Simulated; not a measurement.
# The crystal structure of SnPt

SnPt (space group P6₃mc, No. 186), with a = 4.179 Å and c = 6.996 Å. This is the relaxed structure, by PBEsol.

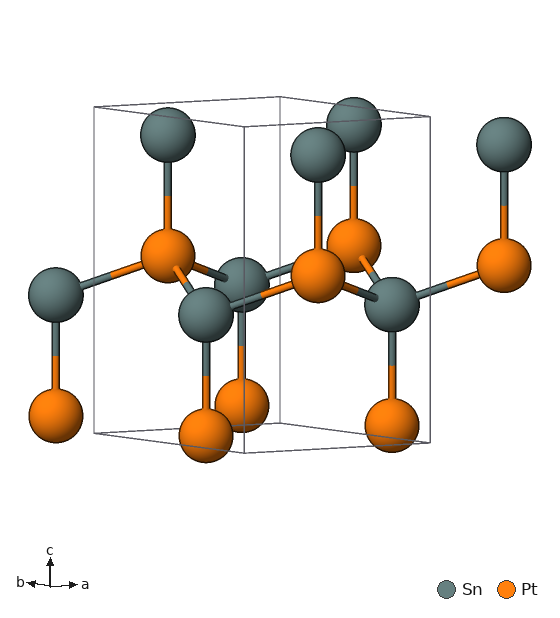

The frame is the conventional cell.

Each Sn has four Pt neighbours, 2.58–2.59 Å away, at the corners of a tetrahedron. Each Pt has four Sn neighbours, 2.58–2.59 Å away, at the corners of a tetrahedron.

With 2 formula units in a cell of 105.8 Å³ the density is 9.85 g/cm³. This arrangement was built for the calculation; it isn't taken from a measured crystal.

Run time: 25 s on 8 threads of Arm Neoverse N1, shared host (cell relaxation, PBEsol, SnPt, 4 atoms, k-mesh 12×12×6, cutoff 420 eV).
